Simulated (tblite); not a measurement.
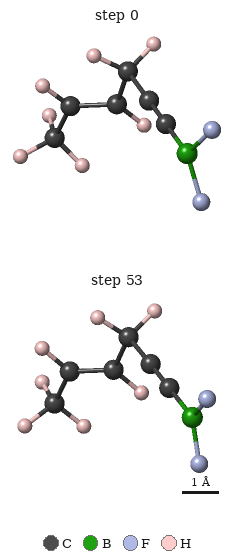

The structure of C6H7BF2 before (top) and after (bottom) a relaxation, at one scale.

Style: ball-and-stick. Shown from a free direction.

Computed with GFN2-xTB geometry optimisation, gas phase (tblite 0.8.0). 

### Describe what moved and what it gained.

After 53 geometry steps the energy has fallen by 0.996 eV. The atom that moves furthest after the best rigid fit is an H atom (0.24 Å). By element the largest moves are H 0.24 Å, F 0.19 Å, B 0.17 Å, C 0.11 Å. Some distances before and after: B–F 1.466 → 1.321 Å, B–F 1.442 → 1.321 Å, B–C 1.555 → 1.507 Å, C–H 1.138 → 1.090 Å. Bond angles that change, for instance: C–C–C 116.0° → 124.0°, C–C–H 122.6° → 115.3°, C–B–F 116.7° → 122.7°.

Timing: the GFN2-xTB geometry optimisation behind this (16 atoms in its input) took 0.32 s (wall time) on one thread of Arm Neoverse V1, with a peak memory of 0.18 GiB. The host was shared, so the time is rough.
